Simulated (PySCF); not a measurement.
**C₄H₇BO: core binding energies at several levels of theory**

How much do the core binding energies of C₄H₇BO (`BCOC1C=C1`) depend on the level of theory, and what does each level cost?

The runs use PySCF 2.14.0, with density-fitted response routines of our own; the level of theory stands in each step. All values are computed, except where a source is named. Atoms are numbered from 0 throughout.

### 1 Starting geometry

13 atoms, charge 0, multiplicity 1; geometry from: GFN2-xTB. The atoms were then displaced at random by about 0.01 Å, so the start is not that level's minimum.

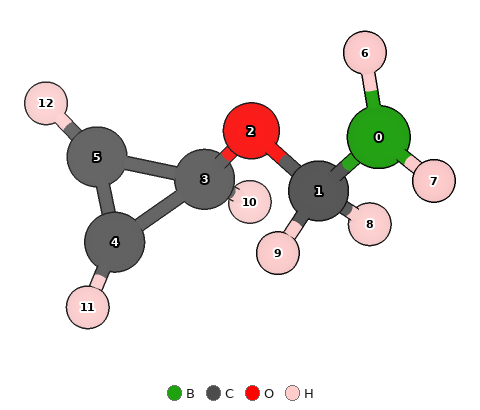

As it starts; boron green, carbon dark grey, oxygen red, hydrogen pink, atoms numbered.

### 2 Geometry optimisation at PBE0-D3(BJ)/def2-SVP

What the job is given:

```
{"job": {"xc": "PBE0", "basis": "def2-SVP", "d3": "d3bj", "grid": 1, "shake": 0.01, "kind": "geom"}, "charge": 0, "multiplicity": 1}
B      2.471450    -0.321170     0.694200
C      1.029640    -0.540800     0.057700
O      0.254260     0.644250    -0.156660
C     -0.940820     0.405560    -0.733970
C     -2.131210    -0.055390     0.102240
C     -2.146920     1.202550    -0.269760
H      2.817760     0.777670     0.959080
H      3.138580    -1.225310     0.876850
H      1.139670    -1.065090    -0.882660
H      0.458760    -1.233070     0.709750
H     -0.904770     0.068340    -1.760440
H     -2.561850    -0.845540     0.666830
H     -2.618730     2.171110    -0.273480
```

Run with:

```sh
$ OMP_NUM_THREADS=1 python probes_run.py task.json out
```

This one command runs all jobs of the session in turn.

What it wrote:

```text
step   0  E = -256.07335086  max force = 0.051052
step   1  E = -256.08169125  max force = 0.008730
step   2  E = -256.08209639  max force = 0.001885
step   3  E = -256.08216926  max force = 0.002381
step   4  E = -256.08220653  max force = 0.000870
step   5  E = -256.08221452  max force = 0.000244
optimisation converged
```

It took 43 s on 1 thread of Arm Neoverse N1, shared host; peak memory 0.51 GiB.

The steps of the relaxation:

```
step  energy from step 0 (eV)  largest force component (eV/Å)
   0                   0.0000                          2.6252
   1                  -0.2270                          0.4489
   2                  -0.2380                          0.0969
   3                  -0.2400                          0.1224
   4                  -0.2410                          0.0447
   5                  -0.2412                          0.0125
```

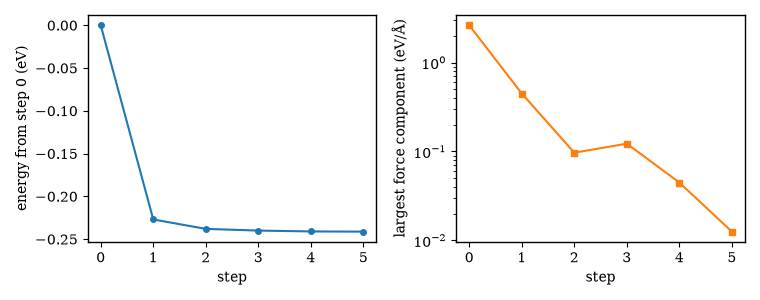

Energy and largest force along the relaxation.

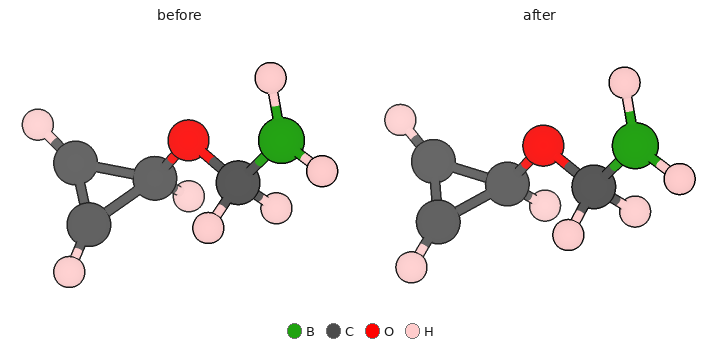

Before and after, at one scale.

Close pairs (by a distance rule), those that changed most:

| bond | before (Å) | after (Å) | change (Å) |
| --- | --- | --- | --- |
| B0–H7 | 1.138 | 1.210 | +0.072 |
| C3–C5 | 1.518 | 1.473 | -0.045 |
| O2–C3 | 1.349 | 1.392 | +0.043 |
| B0–C1 | 1.591 | 1.551 | -0.040 |
| C3–C4 | 1.526 | 1.489 | -0.037 |
| C1–H8 | 1.082 | 1.117 | +0.035 |
| C1–O2 | 1.432 | 1.398 | -0.035 |
| C4–H11 | 1.062 | 1.088 | +0.025 |

The next job starts from the end point, and lists it.

| at the end point | value |
| --- | --- |
| point group (found at 0.08 Å tolerance) | C1 |
| rotational constants (GHz, main isotopes) | 13.644, 1.922, 1.838 |
| dipole moment (D) | 1.72 |

### 3 Core holes by ΔSCF: SCAN, X2C

What the job is given:

```
{"job": {"kind": "xps"}, "charge": 0, "multiplicity": 1}
B      2.425902    -0.346678     0.678249
C      1.027898    -0.562152     0.041745
O      0.258503     0.594845    -0.108986
C     -0.986367     0.368404    -0.688899
C     -2.171578     0.073788     0.163040
C     -2.092605     1.275849    -0.337541
H      2.816452     0.742648     1.021729
H      3.130801    -1.318368     0.830870
H      1.185933    -1.088409    -0.930881
H      0.505771    -1.331441     0.661205
H     -0.896128    -0.065459    -1.702330
H     -2.695008    -0.640457     0.794898
H     -2.497162     2.280957    -0.433711
```

Level: delta-SCF UKS SCAN, pcX-2 on the ionised atom, pcseg-1 elsewhere, spin-free X2C.

What it wrote:

```text
ground state, core basis on atom 0 (B), 150 functions
  cycle   1  E = -256.43846368  |g| = 5.64e-01
  cycle   2  E = -256.32839885  |g| = 9.29e-01
  cycle   3  E = -256.50784847  |g| = 1.44e-01
  cycle   4  E = -256.51205003  |g| = 4.08e-02
  cycle   5  E = -256.51237061  |g| = 2.07e-02
  cycle   6  E = -256.51247179  |g| = 6.71e-03
  cycle   7  E = -256.51248449  |g| = 1.00e-03
  cycle   8  E = -256.51248418  |g| = 4.00e-04
  E(ground) = -256.52596267 Eh
hole in B 1s of atom 0
  cycle   1  E = -248.89933389  |g| = 1.15e+00
  cycle   2  E = -246.91452496  |g| = 1.93e+00
  cycle   3  E = -249.10284233  |g| = 5.48e-01
  cycle   4  E = -249.29545041  |g| = 2.11e-01
  cycle   5  E = -249.22280647  |g| = 3.33e-01
  cycle   6  E = -249.31478554  |g| = 9.11e-02
  cycle   7  E = -249.32113599  |g| = 6.50e-02
  cycle   8  E = -249.31623606  |g| = 9.01e-02
  cycle   9  E = -249.31926983  |g| = 8.27e-02
  cycle  10  E = -249.32345518  |g| = 2.41e-02
  cycle  11  E = -249.32378134  |g| = 6.31e-03
  cycle  12  E = -249.32379552  |g| = 3.93e-03
  cycle  13  E = -249.32379841  |g| = 3.34e-03
  cycle  14  E = -249.32380519  |g| = 1.96e-03
  cycle  15  E = -249.32380747  |g| = 1.15e-03
  cycle  16  E = -249.32380828  |g| = 2.36e-04
  E(ion) = -249.33662604 Eh   <S^2> = 1.3202   hole on atom = 1.000   binding energy = 195.632 eV
ground state, core basis on atom 1 (C), 150 functions
  cycle   1  E = -256.52241064  |g| = 5.68e-02
  cycle   2  E = -256.52241640  |g| = 1.25e-02
  cycle   3  E = -256.52241674  |g| = 1.27e-02
  cycle   4  E = -256.52245784  |g| = 2.22e-03
  cycle   5  E = -256.52245892  |g| = 7.38e-04
  cycle   6  E = -256.52246030  |g| = 1.80e-04
  E(ground) = -256.53435715 Eh
hole in C 1s of atom 1
  cycle   1  E = -245.24554804  |g| = 1.51e+00
  cycle   2  E = -243.61110651  |g| = 2.31e+00
  cycle   3  E = -245.67886415  |g| = 5.16e-01
  cycle   4  E = -245.75758105  |g| = 3.42e-01
  cycle   5  E = -245.80116492  |g| = 1.19e-01
  cycle   6  E = -245.80592896  |g| = 3.33e-02
  cycle   7  E = -245.80647065  |g| = 6.64e-03
  cycle   8  E = -245.80649099  |g| = 5.45e-03
  cycle   9  E = -245.80650648  |g| = 2.74e-03
  cycle  10  E = -245.80651246  |g| = 1.18e-03
  cycle  11  E = -245.80651399  |g| = 6.39e-04
  cycle  12  E = -245.80651439  |g| = 2.29e-04
  E(ion) = -245.81681952 Eh   <S^2> = 0.7721   hole on atom = 1.000   binding energy = 291.639 eV
ground state, core basis on atom 2 (O), 150 functions
  cycle   1  E = -256.55106336  |g| = 9.41e-02
  cycle   2  E = -256.55078919  |g| = 4.63e-02
  cycle   3  E = -256.55062161  |g| = 5.60e-02
  cycle   4  E = -256.55120335  |g| = 4.28e-03
  cycle   5  E = -256.55120978  |g| = 9.25e-04
  cycle   6  E = -256.55120974  |g| = 4.47e-04
  E(ground) = -256.56161040 Eh
hole in O 1s of atom 2
  cycle   1  E = -235.95210877  |g| = 2.23e+00
  cycle   2  E = -234.94866129  |g| = 2.50e+00
  cycle   3  E = -236.62670657  |g| = 5.95e-01
  cycle   4  E = -236.71981132  |g| = 3.42e-01
  cycle   5  E = -236.77744456  |g| = 7.80e-02
  cycle   6  E = -236.77961189  |g| = 2.58e-02
  cycle   7  E = -236.77986957  |g| = 1.31e-02
  cycle   8  E = -236.77995120  |g| = 4.17e-03
  cycle   9  E = -236.77995923  |g| = 1.14e-03
  cycle  10  E = -236.77996031  |g| = 3.84e-04
  E(ion) = -236.79098846 Eh   <S^2> = 0.7631   hole on atom = 1.000   binding energy = 537.986 eV
ground state, core basis on atom 3 (C), 150 functions
  cycle   1  E = -256.52528661  |g| = 7.60e-02
  cycle   2  E = -256.52413185  |g| = 9.44e-02
  cycle   3  E = -256.52562871  |g| = 2.58e-02
  cycle   4  E = -256.52574894  |g| = 4.69e-03
  cycle   5  E = -256.52575449  |g| = 1.48e-03
  cycle   6  E = -256.52575527  |g| = 3.73e-04
  E(ground) = -256.53747202 Eh
hole in C 1s of atom 3
  cycle   1  E = -245.21727894  |g| = 1.51e+00
  cycle   2  E = -243.86844052  |g| = 2.27e+00
  cycle   3  E = -245.71698003  |g| = 3.94e-01
  cycle   4  E = -245.76878258  |g| = 1.81e-01
  cycle   5  E = -245.77937592  |g| = 1.02e-01
  cycle   6  E = -245.78317976  |g| = 2.54e-02
  cycle   7  E = -245.78345433  |g| = 1.27e-02
  cycle   8  E = -245.78352479  |g| = 7.08e-03
  cycle   9  E = -245.78355424  |g| = 2.05e-03
  cycle  10  E = -245.78355863  |g| = 1.19e-03
  cycle  11  E = -245.78355990  |g| = 4.21e-04
  E(ion) = -245.79357270 Eh   <S^2> = 0.7749   hole on atom = 1.000   binding energy = 292.356 eV
ground state, core basis on atom 4 (C), 150 functions
  cycle   1  E = -256.52356490  |g| = 5.83e-02
  cycle   2  E = -256.52337577  |g| = 3.32e-02
  cycle   3  E = -256.52319526  |g| = 4.20e-02
  cycle   4  E = -256.52364186  |g| = 6.14e-03
  cycle   5  E = -256.52365166  |g| = 6.22e-04
  cycle   6  E = -256.52365314  |g| = 2.12e-04
  E(ground) = -256.53639580 Eh
hole in C 1s of atom 4
  cycle   1  E = -245.25790114  |g| = 1.51e+00
  cycle   2  E = -242.50797278  |g| = 2.36e+00
  cycle   3  E = -245.53455071  |g| = 6.87e-01
  cycle   4  E = -245.73918933  |g| = 4.53e-01
  cycle   5  E = -245.81996327  |g| = 1.77e-01
  cycle   6  E = -245.83378257  |g| = 3.61e-02
  cycle   7  E = -245.83449293  |g| = 1.80e-02
  cycle   8  E = -245.83465435  |g| = 9.32e-03
  cycle   9  E = -245.83472513  |g| = 3.97e-03
  cycle  10  E = -245.83475775  |g| = 2.98e-03
  cycle  11  E = -245.83477240  |g| = 1.79e-03
  cycle  12  E = -245.83478085  |g| = 7.76e-04
  cycle  13  E = -245.83478208  |g| = 4.04e-04
  E(ion) = -245.84661729 Eh   <S^2> = 0.8132   hole on atom = 1.000   binding energy = 290.884 eV
```

It took 54 s on 1 thread of Arm Neoverse N1, shared host; peak memory 0.52 GiB.

Binding energies by hole, beside the orbital energy of the ground state; the difference holds orbital relaxation and, for a density functional, its self-interaction error:

| hole | stands for | environment | ΔSCF (eV) | −ε (eV) | ⟨S²⟩ |
| --- | --- | --- | --- | --- | --- |
| B1s on B0 | B0 | boron bonded to C, 2 H | 195.63 (doubtful) | 180.3 | 1.320 |
| C1s on C1 | C1 | sp3 CH2 bonded to B and O | 291.64 | 274.5 | 0.772 |
| O1s on O2 | O2 | ether oxygen | 537.99 | 516.5 | 0.763 |
| C1s on C3 | C3 | three-membered-ring carbon | 292.36 | 275.4 | 0.775 |
| C1s on C4 | C4, C5 | alkene CH | 290.88 | 274.2 | 0.813 |

Each hole run stands for the others of its class of like atoms.

Doubtful: the ion did not converge, its hole moved, or its ⟨S²⟩ is well above 0.75.

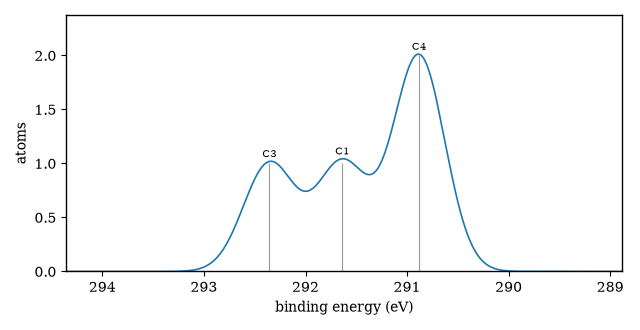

The C1s photoelectron lines, weighted by the number of atoms. Lines are broadened to a width of 0.60 eV (Gaussian).

### 4 Core-electron binding energies: B3LYP, X2C

Settings changed since step 3:

```diff
@@ -1,2 +1,2 @@
-{"job": {"kind": "xps"}, "charge": 0, "multiplicity": 1}
+{"job": {"kind": "xps", "xc": "B3LYP"}, "charge": 0, "multiplicity": 1}
 B      2.425902    -0.346678     0.678249
```

With the program's defaults for keys left out, this is: delta-SCF UKS B3LYP, pcX-2 on the ionised atom, pcseg-1 elsewhere, spin-free X2C.

What it wrote:

```text
ground state, core basis on atom 0 (B), 150 functions
  cycle   1  E = -256.59264381  |g| = 5.56e-01
  cycle   2  E = -256.50942726  |g| = 8.71e-01
  cycle   3  E = -256.65703614  |g| = 9.70e-02
  cycle   4  E = -256.65878283  |g| = 3.67e-02
  cycle   5  E = -256.65908360  |g| = 1.38e-02
  cycle   6  E = -256.65912589  |g| = 4.77e-03
  cycle   7  E = -256.65913210  |g| = 7.56e-04
  cycle   8  E = -256.65913222  |g| = 1.81e-04
  E(ground) = -256.65898034 Eh
hole in B 1s of atom 0
  cycle   1  E = -249.03203115  |g| = 1.15e+00
  cycle   2  E = -247.17260641  |g| = 1.87e+00
  cycle   3  E = -249.24613589  |g| = 5.42e-01
  cycle   4  E = -249.42130804  |g| = 1.56e-01
  cycle   5  E = -249.42607042  |g| = 1.82e-01
  cycle   6  E = -249.44238830  |g| = 5.79e-02
  cycle   7  E = -249.44281848  |g| = 7.31e-02
  cycle   8  E = -249.44451511  |g| = 5.55e-02
  cycle   9  E = -249.44594882  |g| = 4.14e-02
  cycle  10  E = -249.44679248  |g| = 2.28e-02
  cycle  11  E = -249.44706612  |g| = 8.01e-03
  cycle  12  E = -249.44710985  |g| = 3.65e-03
  cycle  13  E = -249.44712231  |g| = 1.03e-03
  cycle  14  E = -249.44712561  |g| = 1.34e-03
  cycle  15  E = -249.44712992  |g| = 7.02e-04
  cycle  16  E = -249.44713078  |g| = 1.90e-04
  E(ion) = -249.44698896 Eh   <S^2> = 1.1493   hole on atom = 1.000   binding energy = 196.248 eV
ground state, core basis on atom 1 (C), 150 functions
  cycle   1  E = -256.66641030  |g| = 4.29e-02
  cycle   2  E = -256.66638916  |g| = 1.93e-02
  cycle   3  E = -256.66642171  |g| = 1.51e-02
  cycle   4  E = -256.66647001  |g| = 2.36e-03
  cycle   5  E = -256.66647135  |g| = 4.34e-04
  E(ground) = -256.66633934 Eh
hole in C 1s of atom 1
  cycle   1  E = -245.39350819  |g| = 1.51e+00
  cycle   2  E = -244.40476601  |g| = 2.04e+00
  cycle   3  E = -245.88948299  |g| = 3.55e-01
  cycle   4  E = -245.93340728  |g| = 1.71e-01
  cycle   5  E = -245.94601430  |g| = 6.26e-02
  cycle   6  E = -245.94743667  |g| = 2.00e-02
  cycle   7  E = -245.94763048  |g| = 4.17e-03
  cycle   8  E = -245.94763750  |g| = 2.91e-03
  cycle   9  E = -245.94764279  |g| = 7.00e-04
  cycle  10  E = -245.94764286  |g| = 2.50e-04
  E(ion) = -245.94753989 Eh   <S^2> = 0.7608   hole on atom = 1.000   binding energy = 291.673 eV
ground state, core basis on atom 2 (O), 150 functions
  cycle   1  E = -256.69434230  |g| = 6.71e-02
  cycle   2  E = -256.69418017  |g| = 3.96e-02
  cycle   3  E = -256.69424293  |g| = 3.49e-02
  cycle   4  E = -256.69444800  |g| = 2.43e-03
  cycle   5  E = -256.69444983  |g| = 7.43e-04
  cycle   6  E = -256.69445018  |g| = 2.24e-04
  E(ground) = -256.69436686 Eh
hole in O 1s of atom 2
  cycle   1  E = -236.10885692  |g| = 2.24e+00
  cycle   2  E = -235.38387271  |g| = 2.39e+00
  cycle   3  E = -236.84621970  |g| = 4.61e-01
  cycle   4  E = -236.90000447  |g| = 2.50e-01
  cycle   5  E = -236.93000704  |g| = 4.99e-02
  cycle   6  E = -236.93087854  |g| = 1.43e-02
  cycle   7  E = -236.93096926  |g| = 5.33e-03
  cycle   8  E = -236.93098244  |g| = 1.53e-03
  cycle   9  E = -236.93098338  |g| = 3.51e-04
  E(ion) = -236.93086673 Eh   <S^2> = 0.7575   hole on atom = 1.000   binding energy = 537.792 eV
ground state, core basis on atom 3 (C), 150 functions
  cycle   1  E = -256.66886718  |g| = 5.86e-02
  cycle   2  E = -256.66838925  |g| = 6.68e-02
  cycle   3  E = -256.66915581  |g| = 1.52e-02
  cycle   4  E = -256.66919146  |g| = 5.21e-03
  cycle   5  E = -256.66919818  |g| = 5.43e-04
  cycle   6  E = -256.66919708  |g| = 2.32e-04
  E(ground) = -256.66892891 Eh
hole in C 1s of atom 3
  cycle   1  E = -245.36307014  |g| = 1.52e+00
  cycle   2  E = -244.40228337  |g| = 2.08e+00
  cycle   3  E = -245.87885336  |g| = 3.23e-01
  cycle   4  E = -245.91742946  |g| = 9.95e-02
  cycle   5  E = -245.92156049  |g| = 3.66e-02
  cycle   6  E = -245.92211028  |g| = 1.58e-02
  cycle   7  E = -245.92223423  |g| = 2.91e-03
  cycle   8  E = -245.92224014  |g| = 1.29e-03
  cycle   9  E = -245.92224171  |g| = 6.52e-04
  cycle  10  E = -245.92224212  |g| = 2.73e-04
  E(ion) = -245.92201809 Eh   <S^2> = 0.7623   hole on atom = 1.000   binding energy = 292.438 eV
ground state, core basis on atom 4 (C), 150 functions
  cycle   1  E = -256.66762969  |g| = 4.50e-02
  cycle   2  E = -256.66748191  |g| = 3.13e-02
  cycle   3  E = -256.66755971  |g| = 2.51e-02
  cycle   4  E = -256.66771075  |g| = 4.48e-03
  cycle   5  E = -256.66771560  |g| = 4.25e-04
  E(ground) = -256.66776800 Eh
hole in C 1s of atom 4
  cycle   1  E = -245.40470807  |g| = 1.52e+00
  cycle   2  E = -242.95655597  |g| = 2.28e+00
  cycle   3  E = -245.74318076  |g| = 6.00e-01
  cycle   4  E = -245.91031196  |g| = 3.68e-01
  cycle   5  E = -245.96449542  |g| = 1.27e-01
  cycle   6  E = -245.97168136  |g| = 1.99e-02
  cycle   7  E = -245.97193215  |g| = 6.67e-03
  cycle   8  E = -245.97197382  |g| = 3.48e-03
  cycle   9  E = -245.97199008  |g| = 1.86e-03
  cycle  10  E = -245.97200083  |g| = 1.09e-03
  cycle  11  E = -245.97200343  |g| = 6.75e-04
  cycle  12  E = -245.97200312  |g| = 1.70e-04
  E(ion) = -245.97209306 Eh   <S^2> = 0.7772   hole on atom = 1.000   binding energy = 291.044 eV
```

Run time: 60 s. Hardware: 1 thread of Arm Neoverse N1, shared host; peak memory 0.6 GiB.

The holes in one table. −ε is the ground-state orbital energy:

```
     hole  stands for                 environment          ΔSCF (eV)  −ε (eV)   ⟨S²⟩
B1s on B0          B0      boron bonded to C, 2 H  196.25 (doubtful)    183.8  1.149
C1s on C1          C1   sp3 CH2 bonded to B and O             291.67    277.8  0.761
O1s on O2          O2                ether oxygen             537.79    520.8  0.757
C1s on C3          C3  three-membered-ring carbon             292.44    278.8  0.762
C1s on C4      C4, C5                   alkene CH             291.04    277.6  0.777
```

Each hole run stands for the others of its class of like atoms.

Doubtful: the ion did not converge, its hole moved, or its ⟨S²⟩ is well above 0.75.

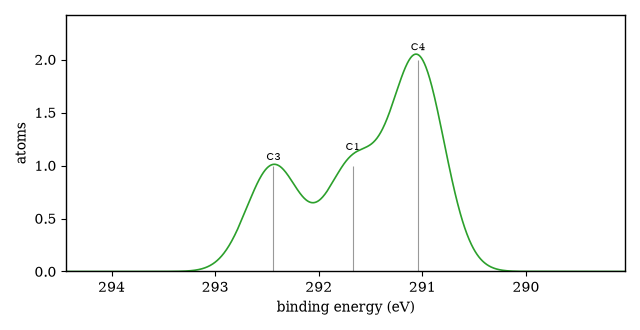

The C1s photoelectron lines, weighted by the number of atoms. Lines are broadened to a width of 0.60 eV (Gaussian).

(Part 1 of 3 ends here.)
